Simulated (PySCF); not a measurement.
Atomic calculation for In⁺

In⁺, configuration 1s2 2s2 2p6 3s2 3p6 3d10 4s2 4p6 4d10 5s1 6s1, multiplicity 3. Computed at this level: unrestricted PBE, ANO-RCC-VTZP, spin-free X2C-1e, Gaussian nucleus (PySCF).

### Input
```python
from pyscf import gto, scf, dft, mp, cc
import basis_set_exchange as bse
mol = gto.M(atom="In 0 0 0", charge=1, spin=2, symmetry="D2h",
            basis=gto.basis.parse(bse.get_basis("ANO-RCC-VTZP", elements=["In"], fmt="nwchem")),
            nucmod="G")
mf = dft.UKS(mol, xc="PBE").sfx2c1e()
mf.irrep_nelec = {'Ag': (10, 8), 'B1g': (2, 2), 'B2g': (2, 2), 'B3g': (2, 2), 'B1u': (3, 3), 'B2u': (3, 3), 'B3u': (3, 3)}
mf.kernel()
```

The script is an equivalent of what the driver set up; the driver started from orbitals of its own, so the log can be shorter than this script's would be, and it computed the properties (radii, ⟨L²⟩, response) afterwards. It held the occupations shell by shell, which the script's counts by irreducible representation don't always enforce.

### Output (extracts)
```
damping factor = 0
level_shift factor = 0
DIIS = <class 'pyscf.scf.diis.CDIIS'>
diis_start_cycle = 1
diis_space = 10
diis_damp = 0
SCF conv_tol = 1e-09
SCF conv_tol_grad = None
number electrons alpha = 25  beta = 23
XC functionals = PBE
    J. P. Perdew, K. Burke, and M. Ernzerhof.,  Phys. Rev. Lett. 77, 3865 (1996)
    J. P. Perdew, K. Burke, and M. Ernzerhof.,  Phys. Rev. Lett. 78, 1396 (1997)
    J. P. Perdew, K. Burke, and M. Ernzerhof.,  Phys. Rev. Lett. 77, 3865 (1996)
    J. P. Perdew, K. Burke, and M. Ernzerhof.,  Phys. Rev. Lett. 78, 1396 (1997)
cycle= 1 E= -5879.66701998454  delta_E= -0.0124  |g|= 0.0515  |ddm|= 0.103
cycle= 2 E= -5879.66693437652  delta_E= 8.56e-05  |g|= 0.0501  |ddm|= 0.0248
cycle= 3 E= -5879.66730861401  delta_E= -0.000374  |g|= 0.00541  |ddm|= 0.0147
cycle= 4 E= -5879.66731356803  delta_E= -4.95e-06  |g|= 9.32e-05  |ddm|= 0.00158
cycle= 5 E= -5879.66731356992  delta_E= -1.88e-09  |g|= 4.76e-06  |ddm|= 3.8e-05
cycle= 6 E= -5879.66731356992  delta_E= -1.82e-12  |g|= 2.16e-07  |ddm|= 2.06e-06
converged SCF energy = -5879.66731356992  <S^2> = 2.0006344  2S+1 = 3.0004229
```

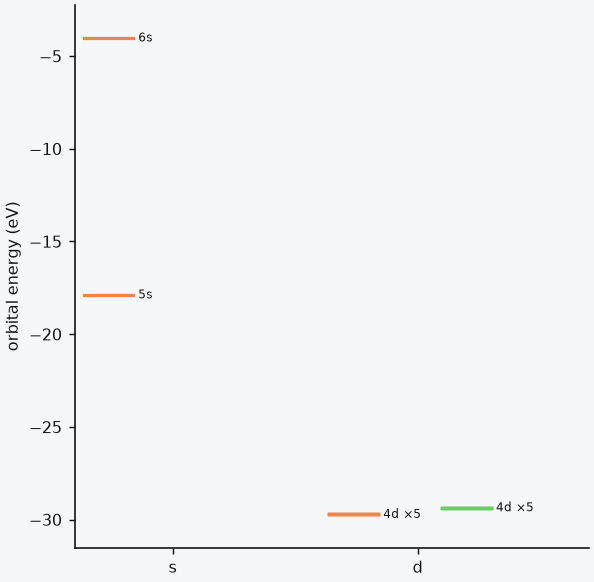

Fig. 1: Orbital energies of the mean field, from the top down to −29.7 eV, by angular momentum, α spin at the left of each column and β at the right; ×n counts the orbitals under one label. Empty levels that the record names by l alone aren't drawn. The highest filled orbital is 6s α at −4.05 eV, the lowest empty one s β at −16.7 eV.

### Summary

- outcome: converged
- total energy: −5879.6673 hartree
- ⟨S²⟩: 2.001
- SCF iterations: 6
- hardware: 1 CPU thread, shared host
- CPU time: 2.5 s (integrals apart)

### Remarks

The driver held the occupations shell by shell, and empty p levels lie below the filled 6s. This is not the ground configuration of the species. To bear in mind: unstable response matrix: no polarizability.
